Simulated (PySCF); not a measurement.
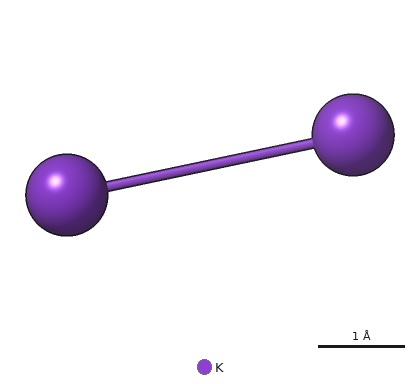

A diatomic species, drawn at its LC-wPBE/STO-3G bond length. The species is neutral and a spin singlet. Program: PySCF 2.14.0; non-relativistic.

Give the equilibrium distance, the harmonic wavenumber and the dissociation energy to ground-configuration atoms with B3LYP/STO-3G; CCSD(T)/STO-3G; HF/STO-3G; LC-wPBE/STO-3G; MP2/STO-3G; PBE0/STO-3G; TPSS/STO-3G; r2SCAN/STO-3G.

The species is K₂.

```
         level  r_e (Å)  ω_e (cm⁻¹)  D_e (eV)
  B3LYP/STO-3G    3.475         164      1.10
CCSD(T)/STO-3G    3.502         164      0.93
     HF/STO-3G    3.463         188      0.22
LC-wPBE/STO-3G    3.409         191      0.61
    MP2/STO-3G    3.470         178      0.72
   PBE0/STO-3G    3.457         172      1.07
   TPSS/STO-3G    3.491         165      1.20
 r2SCAN/STO-3G    3.490         169      0.79
```

The run warned: spin symmetry breaks on the stretched side.
